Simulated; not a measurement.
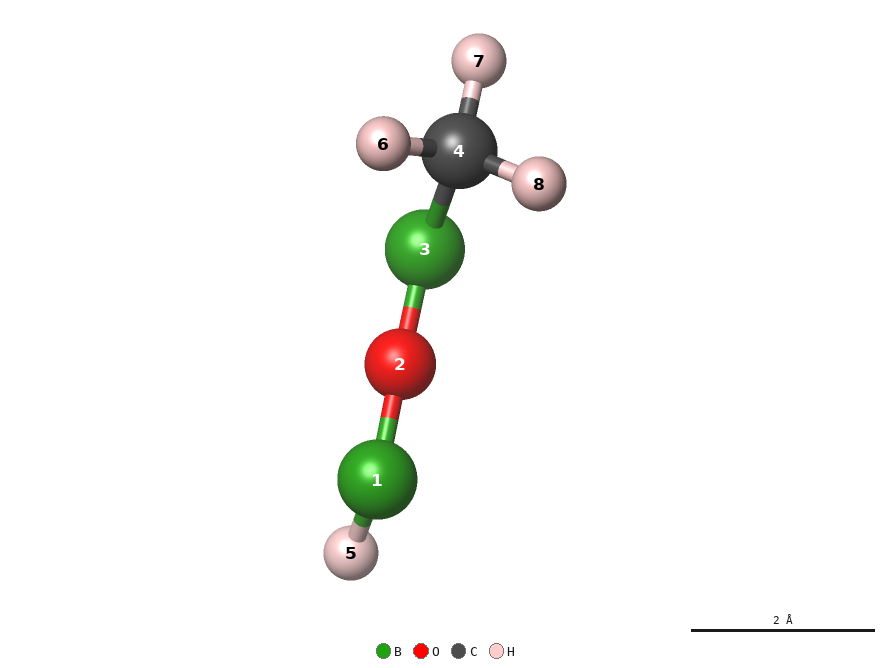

The view is orthographic, and the bar gives the scale. The computed structure is the end point of a PBE0-D4/def2-TZVP optimisation. No frequency run is at hand to confirm it as a minimum.

Give an XYZ file in the frame of the picture: x to the right, y up, z towards the viewer, origin at the mean of the atomic positions.

```xyz
8
CH4B2O
B   -0.54  -2.26  -0.17
O   -0.29  -1.00  -0.47
B   -0.02   0.26  -0.67
C    0.36   1.34   0.37
H   -0.83  -3.06  -1.01
H   -0.47   1.42   1.08
H    0.57   2.32  -0.04
H    1.23   0.98   0.93
```

The PBE0-D4/def2-TZVP run behind this (8 atoms in its input) needed 21 s of wall time on 2 threads of Intel Xeon 6975P-C. The host was shared with other jobs. The program was a development build.
